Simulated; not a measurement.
Input

```
crystal:
  periodic: [false, false, false]
  atoms:
    - {symbol: Al, position_ang: [-0.239686, 0.479099, -0.219882]}
    - {symbol: C, position_ang: [1.792439, 0.617509, 0.444916]}
    - {symbol: C, position_ang: [-0.503670, 1.558472, -1.824408]}
    - {symbol: C, position_ang: [-1.478572, 0.503443, 1.296721]}
    - {symbol: H, position_ang: [1.190494, -0.616886, -0.102332]}
    - {symbol: O, position_ang: [0.340873, -1.265641, -0.613680]}
    - {symbol: C, position_ang: [-0.037216, -2.442028, 0.071415]}
    - {symbol: H, position_ang: [2.208177, 0.144570, 1.339225]}
    - {symbol: H, position_ang: [2.595909, 0.783284, -0.276379]}
    - {symbol: H, position_ang: [1.489269, 1.621256, 0.784337]}
    - {symbol: H, position_ang: [-1.453674, 1.315665, -2.312400]}
    - {symbol: H, position_ang: [0.288983, 1.402961, -2.561729]}
    - {symbol: H, position_ang: [-0.532830, 2.628649, -1.594588]}
    - {symbol: H, position_ang: [-2.458358, 0.098668, 1.020215]}
    - {symbol: H, position_ang: [-1.654389, 1.525686, 1.647886]}
    - {symbol: H, position_ang: [-1.120984, -0.073702, 2.154897]}
    - {symbol: H, position_ang: [-1.075710, -2.686022, -0.163279]}
    - {symbol: H, position_ang: [0.051087, -2.323722, 1.156990]}
    - {symbol: H, position_ang: [0.598059, -3.271261, -0.247725]}
basis:
  gaussian: {orbitals: def2-TZVPP}
hamiltonian: {xc: pbe0, dispersion: d4}
output: {orbitals: {seedname: orbitals}}
```

Run with:

```sh
dft run in.yaml --threads 4 --pin off --events-out ev --progress --plain --max-ram 46080MiB --backend cuda --devices 0, --max-vram 37GiB
```

A transition-state structure; geometry: PBE0-D4/def2-TZVP.

The calculation used RKS PBE0-D4/def2-TZVPP.

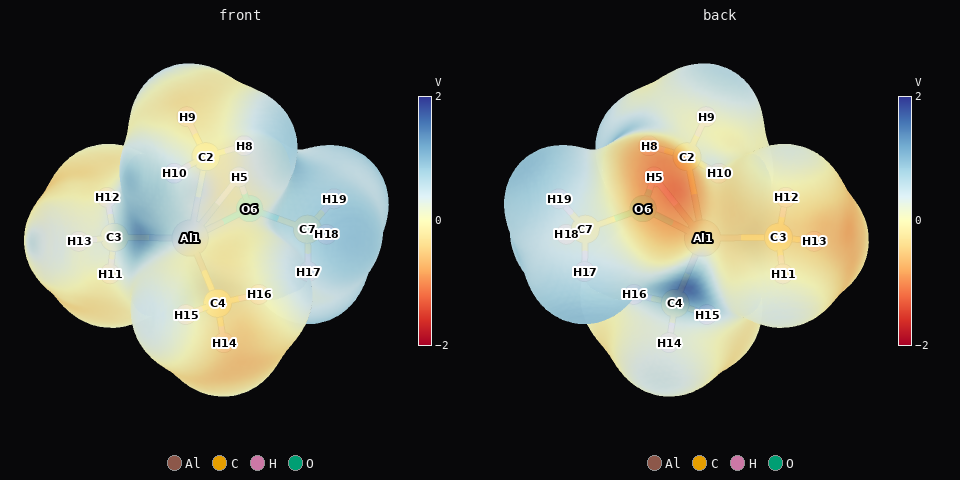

C4H13AlO. The molecular electrostatic potential painted on the density surface at 0.002 e/bohr³, seen from the front and from behind; the colour scale runs from red (negative) to blue (positive).

Q: Which sites attract a positive test charge, and which a negative one?

A: A positive charge is drawn to the negative regions and a negative charge to the positive ones. The most negative region (about −1.1 V) lies over O6, the most positive (about +1.5 V) over Al1. O6 is a likely acceptor of a hydrogen bond.

The PBE0-D4/def2-TZVPP run behind this (19 atoms in its input) took 1.6 s on one NVIDIA H100 GPU, with 4 threads of AMD EPYC 7R13. The host and GPU were shared, and the program was a development build.
